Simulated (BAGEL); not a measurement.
**CH6GeS (SMILES C[S][GeH3]) at HF/6-31G(d) (density fitting with qzvpp-jkfit, spherical functions)**

Aim: the energy change on altering one bond length of CH6GeS at HF/6-31G* (density fitting with qzvpp-jkfit, spherical functions), from 2 runs. 

The results are computed with BAGEL 1.2.2.

1 further run of the same task is left out (set aside as unsound or not needed).

### 1 The system as given

CH6GeS: 9 atoms, total charge 0, spin state singlet. As SMILES, `C[S][GeH3]`. The shape is that of a PBE0-D4/def2-TZVP optimisation.

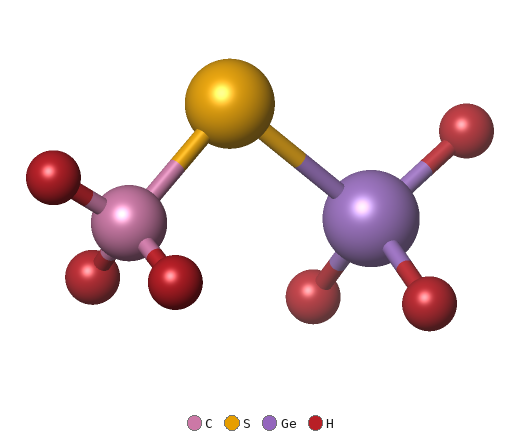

Viewed from a chosen angle; carbon pink, sulfur amber, germanium purple, hydrogen red.

### 2 The energy at HF/6-31G(d) (density fitting with qzvpp-jkfit, spherical functions)

Input file input.json:

```json
{ "bagel": [

{
  "title": "molecule",
  "basis": "6-31gs.json",
  "df_basis": "qzvpp-jkfit",
  "angstrom": true,
  "geometry": [
    { "atom": "C", "xyz": [   -0.731400,    1.034600,   -0.884800 ] },
    { "atom": "S", "xyz": [    0.995800,    0.493000,   -0.775100 ] },
    { "atom": "Ge", "xyz": [    0.793200,   -1.010500,    0.834400 ] },
    { "atom": "H", "xyz": [   -1.388400,    0.211200,   -1.166300 ] },
    { "atom": "H", "xyz": [   -0.772000,    1.796300,   -1.663400 ] },
    { "atom": "H", "xyz": [   -1.069500,    1.475300,    0.053600 ] },
    { "atom": "H", "xyz": [    2.192100,   -1.592900,    1.068400 ] },
    { "atom": "H", "xyz": [   -0.191300,   -2.112600,    0.401600 ] },
    { "atom": "H", "xyz": [    0.260000,   -0.340700,    2.114300 ] }
  ]
},
{ "title": "hf" },
{ "title": "print", "file": "orbitals.molden", "orbitals": true }

]}
```

The basis set 6-31G* is read from a file made from the Basis Set Exchange's data (not shown).

Started as:

```console
BAGEL_NUM_THREADS=1 BAGEL input.json > input.out
```

What it wrote:

```text
* using 1 threads per process

  ===============================================================
  ===============================================================

  *** Geometry ***

  { "atom" : "C", "xyz" : [     -1.382146,      1.955111,     -1.672030 ] },
  { "atom" : "S", "xyz" : [      1.881789,      0.931635,     -1.464727 ] },
  { "atom" : "Ge", "xyz" : [      1.498931,     -1.909568,      1.576787 ] },
  { "atom" : "H", "xyz" : [     -2.623696,      0.399110,     -2.203988 ] },
  { "atom" : "H", "xyz" : [     -1.458869,      3.394515,     -3.143370 ] },
  { "atom" : "H", "xyz" : [     -2.021062,      2.787913,      0.101289 ] },
  { "atom" : "H", "xyz" : [      4.142469,     -3.010145,      2.018983 ] },
  { "atom" : "H", "xyz" : [     -0.361505,     -3.992235,      0.758914 ] },
  { "atom" : "H", "xyz" : [      0.491329,     -0.643830,      3.995448 ] },

  Number of auxiliary basis functions:      577

  Since a DF basis is specified, we compute 2- and 3-index integrals:
    o Being stored without compression. Storage requirement is 0.027 GB

  Number of basis functions:       76
  Number of electrons      :       60

    * METHOD: MOLECULE                             0.51

  *** RHF ***

  === Nuclear Repulsion ===
   264.1407378115

      * DIIS with orbital gradients will be used.

  === RHF iteration (6-31gs.json) ===
      0      -2513.90095484          0.00874232           0.10
      1      -2513.94692887          0.00289003           0.09
      2      -2513.95136555          0.00127215           0.09
      3      -2513.95215800          0.00018536           0.09
      4      -2513.95217928          0.00005859           0.09
      5      -2513.95218203          0.00001702           0.09
      6      -2513.95218229          0.00000480           0.10
      7      -2513.95218232          0.00000148           0.10
      8      -2513.95218232          0.00000038           0.09
      9      -2513.95218232          0.00000014           0.09
     10      -2513.95218232          0.00000005           0.09
     11      -2513.95218232          0.00000002           0.09
     12      -2513.95218232          0.00000001           0.11
    * SCF iteration converged.

    * Permanent dipole moment:
           (    0.600650,     0.150529,    -0.312794) a.u.

    * METHOD: HF                                   1.49

    * METHOD: PRINT                                0.01

  ===============================================================
```

Run time: 2.5 s. Hardware: 1 thread of Intel Xeon Platinum 8488C (Sapphire Rapids), shared host; peak memory 0.14 GiB.

### 3 The distorted shape

Input file job.json:

```json
{ "bagel" : [

{
  "title" : "molecule",
  "basis" : "6-31gs.json",
  "df_basis" : "qzvpp-jkfit",
  "angstrom" : true,
  "geometry" : [
    { "atom" : "C", "xyz" : [   -0.402922,    1.446273,   -0.744059 ] },
    { "atom" : "S", "xyz" : [    1.324278,    0.904673,   -0.634359 ] },
    { "atom" : "Ge", "xyz" : [    1.121678,   -0.598827,    0.975141 ] },
    { "atom" : "H", "xyz" : [   -1.388400,    0.211200,   -1.166300 ] },
    { "atom" : "H", "xyz" : [   -0.443522,    2.207973,   -1.522659 ] },
    { "atom" : "H", "xyz" : [   -0.741022,    1.886973,    0.194341 ] },
    { "atom" : "H", "xyz" : [    2.520578,   -1.181227,    1.209141 ] },
    { "atom" : "H", "xyz" : [    0.137178,   -1.700927,    0.542341 ] },
    { "atom" : "H", "xyz" : [    0.588478,    0.070973,    2.255041 ] }
  ]
},
{
  "title" : "hf"
},
{
  "title" : "print",
  "file" : "orbitals.molden",
  "orbitals" : true
}

]}
```

The basis set 6-31G* is read from a file made from the Basis Set Exchange's data (not shown).

Started as:

```console
BAGEL_NUM_THREADS=1 BAGEL job.json > job.out
```

What it wrote:

```text
* using 1 threads per process

  ===============================================================
  ===============================================================

  *** Geometry ***

  { "atom" : "C", "xyz" : [     -0.761412,      2.733060,     -1.406068 ] },
  { "atom" : "S", "xyz" : [      2.502523,      1.709584,     -1.198765 ] },
  { "atom" : "Ge", "xyz" : [      2.119664,     -1.131619,      1.842749 ] },
  { "atom" : "H", "xyz" : [     -2.623696,      0.399110,     -2.203988 ] },
  { "atom" : "H", "xyz" : [     -0.838135,      4.172464,     -2.877408 ] },
  { "atom" : "H", "xyz" : [     -1.400329,      3.565862,      0.367251 ] },
  { "atom" : "H", "xyz" : [      4.763202,     -2.232196,      2.284945 ] },
  { "atom" : "H", "xyz" : [      0.259229,     -3.214286,      1.024876 ] },
  { "atom" : "H", "xyz" : [      1.112062,      0.134120,      4.261410 ] },

  Number of auxiliary basis functions:      577

  Since a DF basis is specified, we compute 2- and 3-index integrals:
    o Being stored without compression. Storage requirement is 0.027 GB

  Number of basis functions:       76
  Number of electrons      :       60

    * METHOD: MOLECULE                             0.37

  *** RHF ***

  === Nuclear Repulsion ===
   262.2232072209

      * DIIS with orbital gradients will be used.

  === RHF iteration (6-31gs.json) ===
      0      -2513.81686589          0.00823885           0.10
      1      -2513.86142002          0.00286752           0.10
      2      -2513.86613819          0.00141598           0.10
      3      -2513.86718514          0.00020708           0.11
      4      -2513.86722785          0.00007421           0.10
      5      -2513.86723549          0.00002276           0.10
      6      -2513.86723614          0.00000683           0.10
      7      -2513.86723619          0.00000253           0.09
      8      -2513.86723620          0.00000069           0.10
      9      -2513.86723620          0.00000019           0.09
     10      -2513.86723620          0.00000007           0.10
     11      -2513.86723620          0.00000003           0.10
     12      -2513.86723620          0.00000001           0.10
     13      -2513.86723620          0.00000000           0.09
    * SCF iteration converged.

    * Permanent dipole moment:
           (    0.339028,     0.028372,    -0.410894) a.u.

    * METHOD: HF                                   1.65

    * METHOD: PRINT                                0.01

  ===============================================================
```

Run time: 2.4 s. Hardware: 1 thread of Intel Xeon Platinum 8488C (Sapphire Rapids), shared host; peak memory 0.14 GiB.

### 4 What came out

Level: HF/6-31G* (density fitting with qzvpp-jkfit, spherical functions).

| quantity | value |
| --- | --- |
| first shape: total energy | -2513.95218 Eh |
| first shape: dipole moment | 1.76 D |
| first shape: HOMO energy | -9.49 eV |
| first shape: LUMO energy | 3.17 eV |
| first shape: HOMO–LUMO gap | 12.67 eV |
| distorted shape: total energy | -2513.86724 Eh |
| distorted shape: dipole moment | 1.36 D |
| distorted shape: HOMO energy | -9.40 eV |
| distorted shape: LUMO energy | 2.97 eV |
| distorted shape: HOMO–LUMO gap | 12.38 eV |
| energy change with the C1–H4 bond stretched from 1.090 to 1.635 Å | 2.312 eV |

What this shows: With the C1–H4 bond stretched from 1.090 to 1.635 Å the energy rises by 2.31 eV (53 kcal/mol). The first shape isn't relaxed at this level, so the change isn't measured from a minimum.
